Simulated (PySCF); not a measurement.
```xyz
12
charge 0, multiplicity 1
N    -0.3936    2.7540    0.2347
C    -0.1782    1.6499   -0.0296
C     0.1326    0.2525   -0.3816
F     0.6650    0.2332   -1.6494
C     1.1730   -0.2828    0.5958
F     1.3702   -1.6099    0.3618
C    -1.1238   -0.6128   -0.4445
Cl   -1.9786   -0.6413    1.1051
H     0.8199   -0.1348    1.6283
H     2.1158    0.2660    0.4407
H    -1.7960   -0.2188   -1.2173
H    -0.8155   -1.6337   -0.7027
```

Work out the structure from the coordinates.

Formula C4H4ClF2N. As SMILES it reads `N#C[C@@](F)(CF)CCl`. It has no ring. Among its groups: nitrile, C–F bond, C–Cl bond. The point group is C1. Coordination: 1 C linear; 3 C tetrahedral.

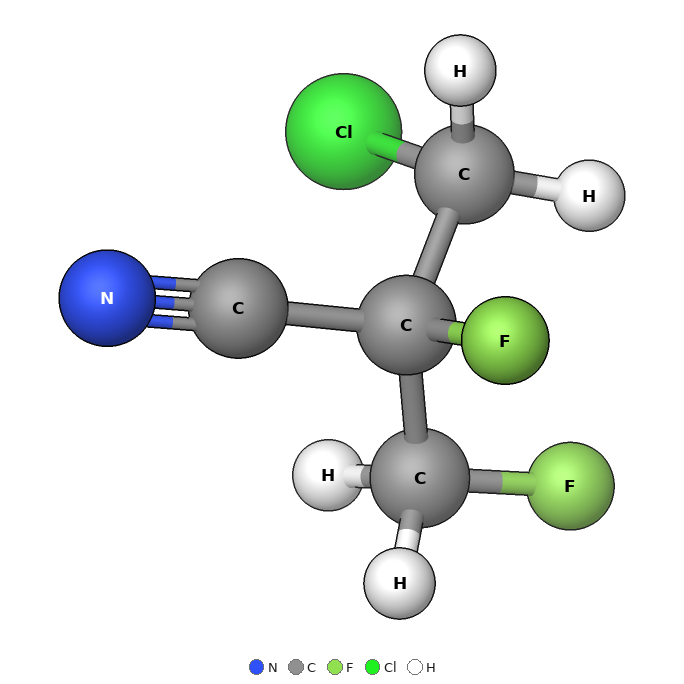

(Drawn from a calculation with PySCF.)

Time and hardware: the TDDFT B3LYP/def2-SVPD run behind this (12 atoms in its input) took 48 s on one thread (processor not recorded).
